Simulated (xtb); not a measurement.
## Run report: BBr$_{3}$, geometry relaxation (part 1 of 3)

- system: BBr$_{3}$, SMILES BrB(Br)Br
- method: GFN1-xTB (xtb 6.7.1 later snapshot)

The geometry comes from this level: GFN2-xTB.

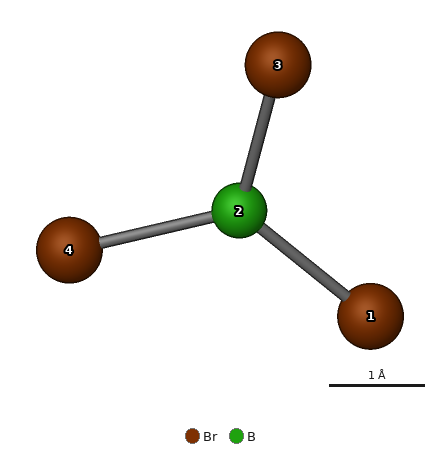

Fig. 1: The structure as given in the input (ball-and-stick view, seen at a tilt; atoms are numbered from 1 in the order of the input).

Input (input.xyz):
```
4

Br    -1.52622000    -0.93229000     0.57342000
B     -0.00022000     0.00070000     0.00058000
Br     1.68754000    -0.44477000     0.69378000
Br    -0.16110000     1.37636000    -1.26778000
```

Hardware: 1 thread of Arm Neoverse V2, 24 GiB of memory available, shared host.

Run as:
```bash
xtb input.xyz --ohess vtight -u 0 --gfn1 > input.out
```

Output:
```
* xtb version 6.7.1
   ID    Z sym.   atoms
    1   35 Br     1, 3, 4
    2    5 B      2

           -------------------------------------------------
          |                Calculation Setup                |
           -------------------------------------------------

          program call               : xtb input.xyz --ohess vtight -u 0 --gfn1
          coordinate file            : input.xyz
          omp threads                :                     1

########################################################################
[WARNING] Please study the warnings concerning your input carefully
-1- prog_main_parseArguments: The use of '--gfn1' is discouraged, please use '--gfn 1' next time
########################################################################

           -------------------------------------------------
          |                 G F N 1 - x T B                 |
           -------------------------------------------------

      * Hamiltonian:
        H0-scaling (s, p, d)           1.850000    2.250000    2.000000
        zeta-weighting                 0.000000
      * Dispersion:
        s8                             2.400000
        a1                             0.630000
        a2                             5.000000
        s9                             0.000000
      * Repulsion:
        kExp                           1.500000
        rExp                           1.000000
      * Coulomb:
        alpha                          2.000000
        third order                    atomic
        anisotropic                    false
      * Halogen bond correction:
        rad-scale                      1.300000
        damping                        0.440000

          ...................................................
          :                      SETUP                      :
          :.................................................:
          :  # basis functions                  34          :
          :  # atomic orbitals                  31          :
          :  # shells                           11          :
          :  # electrons                        24          :
          :  # halogen bonds                     0          :
          :  max. iterations                   250          :
          :  Hamiltonian                  GFN1-xTB          :
          :  restarted?                      false          :
          :  GBSA solvation                  false          :
          :  PC potential                    false          :
          :  electronic temp.          300.0000000     K    :
          :  accuracy                    1.0000000          :
          :  -> integral cutoff          0.2500000E+02      :
          :  -> integral neglect         0.1000000E-07      :
          :  -> SCF convergence          0.1000000E-05 Eh   :
          :  -> wf. convergence          0.2000000E-04 e    :
          :  Broyden damping             0.4000000          :
          :  net charge                          0          :
          :  unpaired electrons                  0          :
          ...................................................

 iter      E             dE          RMSdq      gap      omega  full diag
   1    -13.0965698 -0.130966E+02  0.713E+00    5.37       0.0  T
   2    -13.1885217 -0.919520E-01  0.439E+00    4.04       1.0  T
   3    -13.1943805 -0.585878E-02  0.233E+00    4.46       1.0  T
   4    -13.1952300 -0.849459E-03  0.441E-01    4.23       1.0  T
   5    -13.1960755 -0.845532E-03  0.365E-02    4.33       1.4  T
   6    -13.1960813 -0.582898E-05  0.245E-03    4.33      20.4  T
   7    -13.1960813 -0.116898E-07  0.167E-03    4.33      30.0  T
   8    -13.1960814 -0.115625E-07  0.767E-05    4.33     651.5  T
   9    -13.1960814 -0.254854E-10  0.161E-06    4.33   31087.4  T

   *** convergence criteria satisfied after 9 iterations ***

         #    Occupation            Energy/Eh            Energy/eV
      -------------------------------------------------------------
         1        2.0000           -0.7216707             -19.6377
       ...           ...                  ...                  ...
         6        2.0000           -0.5010750             -13.6349
         7        2.0000           -0.4853869             -13.2080
         8        2.0000           -0.4443028             -12.0901
         9        2.0000           -0.4442797             -12.0895
        10        2.0000           -0.4384681             -11.9313
        11        2.0000           -0.4384539             -11.9309
        12        2.0000           -0.4320881             -11.7577 (HOMO)
        13                         -0.2731090              -7.4317 (LUMO)
        14                         -0.2263324              -6.1588
        15                         -0.1608186              -4.3761
        16                         -0.1607966              -4.3755
        17                         -0.1101245              -2.9966
       ...                                ...                  ...
        31                          0.5534018              15.0588
      -------------------------------------------------------------
                  HL-Gap            0.1589790 Eh            4.3260 eV
             Fermi-level           -0.3525986 Eh           -9.5947 eV

 SCC (total)                   0 d,  0 h,  0 min,  0.004 sec
 SCC setup                      ...        0 min,  0.000 sec (  0.995%)
 Dispersion                     ...        0 min,  0.000 sec (  0.384%)
 classical contributions        ...        0 min,  0.000 sec (  0.070%)
 integral evaluation            ...        0 min,  0.001 sec ( 24.898%)
 iterations                     ...        0 min,  0.002 sec ( 39.583%)
 molecular gradient             ...        0 min,  0.001 sec ( 32.327%)
 printout                       ...        0 min,  0.000 sec (  1.531%)

         :::::::::::::::::::::::::::::::::::::::::::::::::::::
         ::                     SUMMARY                     ::
         :::::::::::::::::::::::::::::::::::::::::::::::::::::
         :: total energy             -13.125761612557 Eh    ::
         :: gradient norm              0.069686839119 Eh/a0 ::
         :: HOMO-LUMO gap              4.326039562616 eV    ::
         ::.................................................::
         :: SCC energy               -13.196081354886 Eh    ::
         :: -> electrostatic           0.009252508006 Eh    ::
         :: repulsion energy           0.072264125414 Eh    ::
         :: dispersion energy         -0.001944383085 Eh    ::
         :: halogen bond corr.         0.000000000000 Eh    ::
         :: add. restraining           0.000000000000 Eh    ::
         :: total charge               0.000000000000 e     ::
         :::::::::::::::::::::::::::::::::::::::::::::::::::::

      -----------------------------------------------------------
     |                   =====================                   |
     |                        A N C O P T                        |
     |                   =====================                   |
     |               Approximate Normal Coordinate               |
     |                Rational Function Optimizer                |
      -----------------------------------------------------------

          ...................................................
          :                      SETUP                      :
          :.................................................:
          :   optimization level         verytight          :
          :   max. optcycles                   200          :
          :   ANC micro-cycles                  20          :
          :   degrees of freedom                 6          :
          :.................................................:
          :   RF solver                   davidson          :
          :   write xtbopt.log                true          :
          :   linear?                        false          :
          :   energy convergence         0.1000000E-06 Eh   :
          :   grad. convergence          0.2000000E-03 Eh/α :
          :   maximum RF displ.          1.0000000          :
          :   Hlow (freq-cutoff)         0.1000000E-01      :
          :   Hmax (freq-cutoff)         5.0000000          :
          :   S6 in model hess.         20.0000000          :
          ...................................................

generating ANC from exact Hessian ...
Using Lindh-Hessian (1995)
 Shifting diagonal of input Hessian by    9.9020409892557355E-003
 Lowest  eigenvalues of input Hessian
    0.000000    0.000000    0.000000    0.000000    0.000000    0.000000
    0.010000    0.029281    0.029298    0.289982    0.772912    0.773275
 Highest eigenvalues
    0.010000    0.029281    0.029298    0.289982    0.772912    0.773275

........................................................................
.............................. CYCLE    1 ..............................
........................................................................

 iter      E             dE          RMSdq      gap      omega  full diag
   1    -13.1960814 -0.131961E+02  0.141E-07    4.33       0.0  T
   2    -13.1960814 -0.888178E-14  0.599E-08    4.33  100000.0  T
   3    -13.1960814  0.177636E-14  0.142E-08    4.33  100000.0  T
     SCC iter.                  ...        0 min,  0.001 sec
     gradient                   ...        0 min,  0.001 sec
 * total energy  :   -13.1257616 Eh     change       -0.5329071E-14 Eh
   gradient norm :     0.0696868 Eh/α   predicted     0.0000000E+00 (-100.00%)
   displ. norm   :     0.2279061 α      lambda       -0.1587811E-01
   maximum displ.:     0.2278385 α      in ANC's #4, #1, #3, ...

........................................................................
.............................. CYCLE    2 ..............................
........................................................................

 iter      E             dE          RMSdq      gap      omega  full diag
   1    -13.1763586 -0.131764E+02  0.358E-01    4.13       0.0  T
   2    -13.1763658 -0.718987E-05  0.210E-01    4.12       1.0  T
   3    -13.1763480  0.177683E-04  0.816E-02    4.14       1.0  T
   4    -13.1763701 -0.221195E-04  0.318E-04    4.12     157.1  T
   5    -13.1763701 -0.232172E-09  0.117E-04    4.12     429.1  T
   6    -13.1763701 -0.986056E-11  0.607E-05    4.12     824.3  T
     SCC iter.                  ...        0 min,  0.001 sec
     gradient                   ...        0 min,  0.001 sec
 * total energy  :   -13.1325859 Eh     change       -0.6824282E-02 Eh
   gradient norm :     0.0048433 Eh/α   predicted    -0.8351426E-02 (  22.38%)
   displ. norm   :     0.0218625 α      lambda       -0.7422922E-04
   maximum displ.:     0.0161477 α      in ANC's #1, #4, #3, ...

........................................................................
.............................. CYCLE    3 ..............................
........................................................................

 iter      E             dE          RMSdq      gap      omega  full diag
   1    -13.1777877 -0.131778E+02  0.235E-02    4.13       0.0  T
   2    -13.1777877 -0.339995E-07  0.137E-02    4.14       3.6  T
   3    -13.1777877  0.755456E-07  0.548E-03    4.13       9.1  T
   4    -13.1777878 -0.953640E-07  0.123E-05    4.14    4068.4  T
   5    -13.1777878 -0.397904E-12  0.739E-06    4.14    6766.6  T
     SCC iter.                  ...        0 min,  0.001 sec
     gradient                   ...        0 min,  0.001 sec
 * total energy  :   -13.1326239 Eh     change       -0.3802539E-04 Eh
   gradient norm :     0.0011130 Eh/α   predicted    -0.3713414E-04 (  -2.34%)
   displ. norm   :     0.0909691 α      lambda       -0.5244245E-04
   maximum displ.:     0.0887174 α      in ANC's #1, #4, #5, ...

........................................................................
.............................. CYCLE    4 ..............................
........................................................................

 iter      E             dE          RMSdq      gap      omega  full diag
   1    -13.1793740 -0.131794E+02  0.287E-02    4.14       0.0  T
   2    -13.1793741 -0.486945E-07  0.167E-02    4.14       3.0  T
   3    -13.1793740  0.105829E-06  0.647E-03    4.14       7.7  T
   4    -13.1793741 -0.133005E-06  0.204E-05    4.14    2456.9  T
   5    -13.1793741 -0.242473E-11  0.962E-06    4.14    5199.8  T
     SCC iter.                  ...        0 min,  0.001 sec
     gradient                   ...        0 min,  0.001 sec
 * total energy  :   -13.1324440 Eh     change        0.1798978E-03 Eh
   gradient norm :     0.0058281 Eh/α   predicted    -0.2631763E-04 (-114.63%)
   displ. norm   :     0.0513383 α      lambda       -0.2422019E-03
   maximum displ.:     0.0501244 α      in ANC's #1, #4, #3, ...

........................................................................
.............................. CYCLE    5 ..............................
........................................................................

 iter      E             dE          RMSdq      gap      omega  full diag
   1    -13.1786173 -0.131786E+02  0.147E-02    4.14       0.0  T
   2    -13.1786173 -0.122141E-07  0.856E-03    4.14       5.8  T
   3    -13.1786173  0.278254E-07  0.329E-03    4.14      15.2  T
   4    -13.1786173 -0.347949E-07  0.852E-06    4.14    5865.3  T
   5    -13.1786173 -0.202505E-12  0.495E-06    4.14   10111.0  T
     SCC iter.                  ...        0 min,  0.001 sec
     gradient                   ...        0 min,  0.001 sec
 * total energy  :   -13.1326080 Eh     change       -0.1639355E-03 Eh
   gradient norm :     0.0020588 Eh/α   predicted    -0.1214199E-03 ( -25.93%)
   displ. norm   :     0.0271861 α      lambda       -0.4508553E-04
   maximum displ.:     0.0264692 α      in ANC's #1, #4, #3, ...

........................................................................
.............................. CYCLE    6 ..............................
........................................................................

 iter      E             dE          RMSdq      gap      omega  full diag
   1    -13.1780658 -0.131781E+02  0.946E-03    4.14       0.0  T
   2    -13.1780658 -0.542927E-08  0.552E-03    4.14       9.1  T
   3    -13.1780658  0.120778E-07  0.219E-03    4.14      22.9  T
   4    -13.1780658 -0.152146E-07  0.734E-06    4.14    6815.1  T
   5    -13.1780658 -0.309086E-12  0.328E-06    4.14   15260.2  T
     SCC iter.                  ...        0 min,  0.001 sec
     gradient                   ...        0 min,  0.001 sec
 * total energy  :   -13.1326297 Eh     change       -0.2176215E-04 Eh
   gradient norm :     0.0001078 Eh/α   predicted    -0.2255816E-04 (   3.66%)
   displ. norm   :     0.0014051 α      lambda       -0.7440075E-07
   maximum displ.:     0.0012697 α      in ANC's #1, #4, #3, ...

........................................................................
.............................. CYCLE    7 ..............................
........................................................................

 iter      E             dE          RMSdq      gap      omega  full diag
   1    -13.1781181 -0.131781E+02  0.872E-04    4.14       0.0  T
   2    -13.1781181 -0.581863E-10  0.508E-04    4.14      98.4  T
   3    -13.1781181  0.107580E-09  0.206E-04    4.14     242.4  T
   4    -13.1781181 -0.138074E-09  0.370E-06    4.14   13512.5  T
   5    -13.1781181 -0.122569E-12  0.301E-07    4.14  100000.0  T
     SCC iter.                  ...        0 min,  0.001 sec
     gradient                   ...        0 min,  0.001 sec
 * total energy  :   -13.1326297 Eh     change       -0.2595651E-07 Eh
   gradient norm :     0.0000570 Eh/α   predicted    -0.3699896E-07 (  42.54%)
   displ. norm   :     0.0005196 α      lambda       -0.1738916E-07
   maximum displ.:     0.0004235 α      in ANC's #1, #4, #3, ...

   *** GEOMETRY OPTIMIZATION CONVERGED AFTER 7 ITERATIONS ***

------------------------------------------------------------------------
 total energy gain   :        -0.0068681 Eh       -4.3098 kcal/mol
 total RMSD          :         0.1048785 a0        0.0555 Å
 total power (kW/mol):        -2.5760403 (step) -884.9233 (real)
------------------------------------------------------------------------

 ANCopt (total)                0 d,  0 h,  0 min,  0.020 sec
 optimizer setup                ...        0 min,  0.000 sec (  0.220%)
 model hessian                  ...        0 min,  0.000 sec (  0.117%)
 ANC generation                 ...        0 min,  0.000 sec (  0.140%)
 coordinate transformation      ...        0 min,  0.000 sec (  0.092%)
 single point calculation       ...        0 min,  0.020 sec ( 96.984%)
 optimization log               ...        0 min,  0.000 sec (  0.780%)
 hessian update                 ...        0 min,  0.000 sec (  0.066%)
 rational function              ...        0 min,  0.000 sec (  0.764%)
```

Time and hardware: the xtb run behind this (4 atoms in its input) took 0.11 s of wall time on one thread of Arm Neoverse V2. The machine was shared with other jobs.
